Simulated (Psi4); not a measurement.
**VO2 (SMILES [O]=[V]=[O]) at UB3LYP/6-31G(d) (spherical functions)**

What is the energy change on altering one bond length of VO2 at UB3LYP/6-31G* (spherical functions)? 

Program for the calculation: Psi4 1.11.

7 further runs of the same task are left out: 4 that didn't finish, 3 set aside as unsound or not needed.

## (1) Starting point

The species is VO2 (3 atoms), meant as a doublet with charge 0. SMILES: `[O]=[V]=[O]`. The shape comes from GFN2-xTB, which is rough for such elements, and wasn't checked as a minimum.

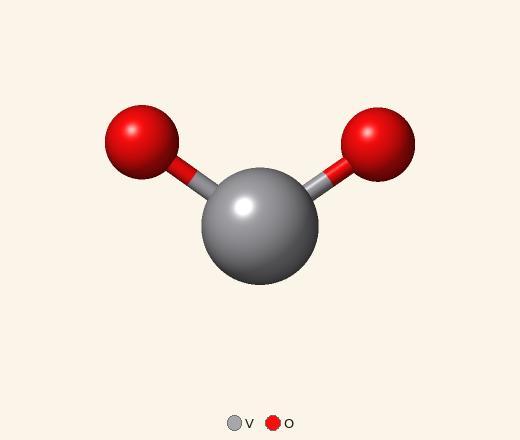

The structure, seen from a chosen angle (vanadium grey, oxygen red).

## (2) The energy at UB3LYP/6-31G(d) (spherical functions)

o2v.inp reads:

```
memory 1600 mb

molecule geom {
  0 2
  V      0.004410    -0.005750    -0.584070
  O      1.246790    -0.018680     0.301720
  O     -1.251200     0.024430     0.282340
  units angstrom
  symmetry c1
}

set {
  basis                6-31G*
  reference            uks
  puream               true
  e_convergence        1e-09
  d_convergence        1e-08
  scf_type             pk
  dft_radial_points    99
  dft_spherical_points 590
  maxiter              200
}

energy_value, wavefunction = energy("b3lyp", return_wfn=True)
oeprop(wavefunction, "WIBERG_LOWDIN_INDICES", "QUADRUPOLE", "DIPOLE", title="B3LYP")
print_variables()
```

Launch:

```console
$ psi4 o2v.inp o2v.out -n 1
```

o2v.out, shortened:

```text
[...]
  Running in c1 symmetry.
[...]
  Nuclear repulsion =  141.180859197251721
[...]
  Multiplicity = 2
[...]
  Nalpha       = 20
  Nbeta        = 19
[...]
    Number of basis functions: 62
[...]
   @UKS iter   1: -1093.95051983197072   -4.34666e-01   1.70729e-02 ADIIS/DIIS
[...]
   @UKS iter  15: -1094.36899500086201   -6.82121e-13   6.63367e-09 DIIS
[...]
   @S^2 Observed:                7.557924673E-01
[...]
    Orbital Energies [Eh]
    ---------------------
    Alpha Occupied:
       1A   -196.863089     2A    -22.263376     3A    -19.115811
       4A    -19.115784     5A    -18.767993     6A    -18.764315
       7A    -18.763450     8A     -2.659921     9A     -1.712706
      10A     -1.703198    11A     -1.688790    12A     -0.871197
      13A     -0.855523    14A     -0.377865    15A     -0.361515
      16A     -0.348304    17A     -0.340455    18A     -0.307601
      19A     -0.265067    20A     -0.190418
    Alpha Virtual:
      21A     -0.122506    22A     -0.058864    23A     -0.011175
      24A      0.020014    25A      0.031362    26A      0.036410
[...]
  @UKS Final Energy: -1094.36899500086201
   => Energetics <=
    Nuclear Repulsion Energy =            141.1808591972517206
    One-Electron Energy =               -1785.0072204612515634
    Two-Electron Energy =                 599.9190741457841796
    DFT Exchange-Correlation Energy =     -50.4617078826464436
    Empirical Dispersion Energy =           0.0000000000000000
    VV10 Nonlocal Energy =                  0.0000000000000000
    Total Energy =                      -1094.3689950008620144
[...]
 Multipole Moments:
 ------------------------------------------------------------------------------------
     Multipole            Electronic (a.u.)      Nuclear  (a.u.)        Total (a.u.)
 ------------------------------------------------------------------------------------
 L = 1.  Multiply by 2.5417464519 to convert [e a0] to [Debye]
 Dipole X            :         -0.0283653            0.0122269           -0.0161385
 Dipole Y            :         -3.6876831            1.5838667           -2.1038164
 Dipole Z            :          0.0000071            0.0000000            0.0000071
 Magnitude           :                                                    2.1038783
 L = 2.  Multiply by 1.3450342976 to convert [e a0^2] to [Debye ang]
 Quadrupole XX       :       -112.9259737           89.1612133          -23.7647604
 Quadrupole XY       :          0.5454541           -0.4914791            0.0539750
[...]
```

Wall time 11 s (1 thread of Intel Xeon Platinum 8488C (Sapphire Rapids), shared host); peak memory 0.51 GiB.

## (3) The distorted shape: energy and forces at UB3LYP/6-31G(d) (spherical functions)

job.in reads:

```
memory 1.6 GB

molecule {
  0 2
  V     -1.16552260     0.00135115    -1.94066558
  O      2.35609163    -0.03530008     0.57016817
  O     -3.53828162     0.05838309    -0.30338797
  units bohr
  symmetry c1
}

set basis 6-31G*
set reference uks
set puream true
set e_convergence 1e-09
set d_convergence 1e-08
set scf_type pk
set dft_radial_points 99
set dft_spherical_points 590
set maxiter 200

result, w = gradient("b3lyp", return_wfn=True)
oeprop(w, "MAYER_INDICES", "LOWDIN_CHARGES", "DIPOLE")
```

Launch:

```console
$ psi4 -n 1 job.in job.out
```

job.out, shortened:

```text
[...]
  Running in c1 symmetry.
[...]
  Nuclear repulsion =  117.094372622931061
[...]
  Multiplicity = 2
[...]
  Nalpha       = 20
  Nbeta        = 19
[...]
    Number of basis functions: 62
[...]
   @UKS iter   1: -1093.61040618275820   -4.71704e-01   1.94052e-02 DIIS/ADIIS
[...]
   @UKS iter  29: -1094.27808796681506    0.00000e+00   8.49144e-09 DIIS
[...]
   @S^2 Observed:                1.821279955E+00
[...]
  @UKS Final Energy: -1094.27808796681506
   => Energetics <=
    Nuclear Repulsion Energy =            117.0943726229310613
    One-Electron Energy =               -1736.5338243938115284
    Two-Electron Energy =                 575.4888225260411900
    DFT Exchange-Correlation Energy =     -50.3274587219760008
    Empirical Dispersion Energy =           0.0000000000000000
    VV10 Nonlocal Energy =                  0.0000000000000000
    Total Energy =                      -1094.2780879668150646
[...]
  -Total Gradient:
     Atom            X                  Y                   Z
    ------   -----------------  -----------------  -----------------
       1        0.083946469638    -0.020579205822    -0.000000000913
       2       -0.045949548952     0.038387155528     0.000000000113
       3       -0.037933574385    -0.017828010460     0.000000000811
[...]
 Multipole Moments:
 ------------------------------------------------------------------------------------
     Multipole            Electronic (a.u.)      Nuclear  (a.u.)        Total (a.u.)
 ------------------------------------------------------------------------------------
 L = 1.  Multiply by 2.5417464519 to convert [e a0] to [Debye]
 Dipole X            :          1.0944127           -0.5492652            0.5451475
 Dipole Y            :         -4.0651544            1.9842048           -2.0809496
 Dipole Z            :          0.0000002           -0.0000000            0.0000002
 Magnitude           :                                                    2.1511711
[...]
```

It took 23 s on 1 thread of Intel Xeon Platinum 8488C (Sapphire Rapids), shared host; peak memory 0.5 GiB.

## (4) What came out

At UB3LYP/6-31G* (spherical functions):

| quantity | value |
| --- | --- |
| first shape: total energy | -1094.36900 Eh |
| first shape: dipole moment | 5.35 D |
| first shape: HOMO energy (highest over α and β) | -5.18 eV |
| first shape: LUMO energy (lowest over α and β) | -3.33 eV |
| first shape: ⟨S²⟩ | 0.756 |
| distorted shape: total energy | -1094.27809 Eh |
| distorted shape: dipole moment | 5.47 D |
| distorted shape: HOMO energy (highest over α and β) | -5.92 eV |
| distorted shape: LUMO energy (lowest over α and β) | -3.31 eV |
| distorted shape: ⟨S²⟩ | 1.821 |
| distorted shape: largest force on an atom | 4.445 eV/Å |
| energy change with the V1–O2 bond stretched from 1.526 to 2.289 Å | 2.474 eV |

With the V1–O2 bond stretched from 1.526 to 2.289 Å the energy rises by 2.47 eV (57 kcal/mol). The first shape isn't relaxed at this level, so the change isn't measured from a minimum. ⟨S²⟩ (distorted shape) is 1.82 where a pure doublet has 0.75: the reference is spin-contaminated.
